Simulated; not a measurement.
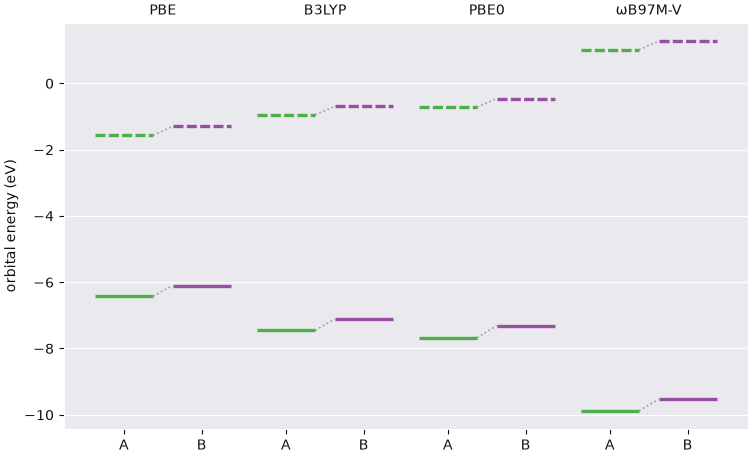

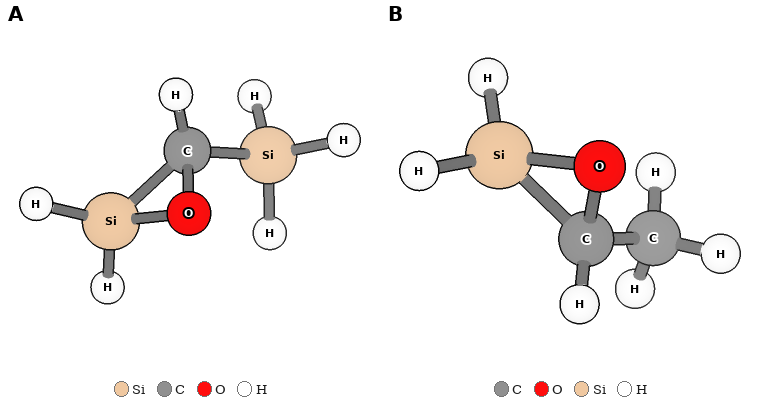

One change: A, CH₆OSi₂ (SMILES [SiH3][C@@H]1O[SiH2]1), becomes B, C₂H₆OSi (SMILES C[C@H]1O[SiH2]1). SiH₃ on C is replaced by CH₃. HOMO (solid) and LUMO (dashed) computed in def2-TZVPP at PBE0-D4/def2-TZVP geometries, both minima by their frequencies, gas phase. Empty levels above zero depend strongly on the basis.

What does the change do to HOMO and LUMO?

Answer. PBE: the HOMO rises by 0.32 eV, the LUMO rises by 0.27 eV, and the separation goes from 4.86 to 4.80 eV. B3LYP: the HOMO rises by 0.34 eV, the LUMO rises by 0.25 eV, and the separation goes from 6.51 to 6.42 eV. PBE0: the HOMO rises by 0.36 eV, the LUMO rises by 0.26 eV, and the separation goes from 6.96 to 6.86 eV. ωB97M-V: the HOMO rises by 0.35 eV, the LUMO rises by 0.26 eV, and the separation goes from 10.89 to 10.81 eV.

Do the functionals agree on the effect?

Answer. They agree on the direction for both levels; the HOMO shift lies between 0.32 and 0.36 eV and the LUMO shift between 0.25 and 0.27 eV, while the separations themselves differ by up to 6.0 eV between functionals.
